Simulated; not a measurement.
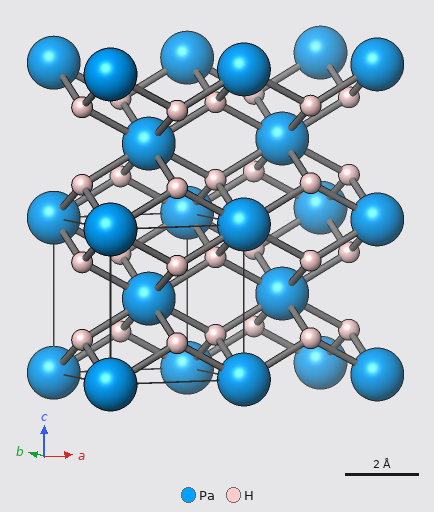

A crystal of PaH₂ (built on the ThH2 type) (coarse preliminary run), before the relaxation. Style: ball-and-stick. Shown: the conventional cell (2 times the calculation's cell), repeated 2 × 1 × 2 with one cell outlined, from a free direction. Lengths and directions refer to the drawn axes.

Case: volume 11.344 Å^3/atom.

Computed with DFT PBE, scalar-relativistic, plane waves, PAW.

Input file:
```yaml
crystal:
  lattice:
    - [-1.993797909, 1.993797909, 2.1402985136]
    - [1.993797909, -1.993797909, 2.1402985136]
    - [1.993797909, 1.993797909, -2.1402985136]
  atoms:
    - { symbol: Pa, position: [0.0, 0.0, 0.0], spin: 0.28 }
    - { symbol: H, position: [0.75, 0.25, 0.5] }
    - { symbol: H, position: [0.25, 0.75, 0.5] }
basis:
  ecutwfc: 420
  ecutrho_ratio: 4
kpoints:
  mp_grid: { grid: [6, 6, 6] }
hamiltonian:
  xc: pbe
scf:
  occupations: { method: gaussian, width: 0.05 }
output:
  forces: true
  stress: true
  eigenvalues: true
  populations: true
magnetization:
  spin_polarized: true
relax:
  f_tol: 0.04
  max_steps: 40
  cell: { stress_tol: 0.4, fix: [volume] }
```

Q: Predict the outcome.

A: No atom moves by more than 0.005 Å relative to the cell. The drawn cell changes at constant volume: a = b 3.988 → 4.043 Å (+1.4 %), c 4.281 → 4.164 Å (−2.7 %). Some distances before and after: Pa1–H2 2.263 → 2.274 Å. The space group stays I4/mmm (No. 139). Over 3 accepted moves (5 points after the start) the energy falls by 2.7 meV per atom. All forces vanish by symmetry, so only the cell relaxes. Pressure: 0.79 GPa at the start and −1.05 GPa at the end. At 2 points the geometry stayed and the basis and grid were re-selected for the new cell (energy shift of less than 0.05 meV per atom at most each time). The program noted that the starting moments weren't kept.

The structure at the end:

```
Pa H
1.0
    -2.02154    2.02154    2.08196
     2.02154   -2.02154    2.08196
     2.02154    2.02154   -2.08196
Pa H
1 2
Direct
  0.00000 0.00000 0.00000
  0.75000 0.25000 0.50000
  0.25000 0.75000 0.50000
```

The end point in the same view:

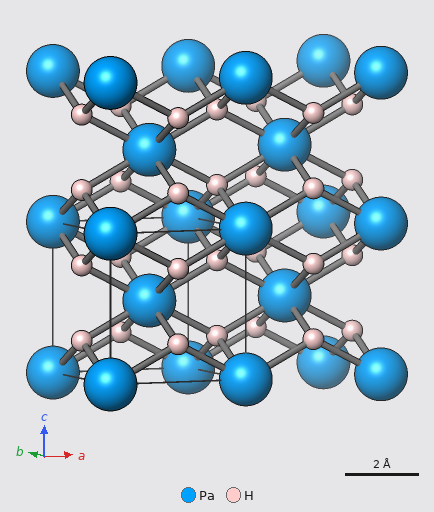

Cost: a run of the PBE fixed-volume relaxation behind this (3 atoms in its input) took 6.4 s (wall time) on 2 threads of Arm Neoverse V2, with a peak memory of 0.32 GiB. The command was `dft run input.yaml --threads 2 --pin off --max-ram 3072MiB --backend cpu --events-out ev --progress --plain --runs-dir out`. The host was shared, so the time is rough. The program was a development build.
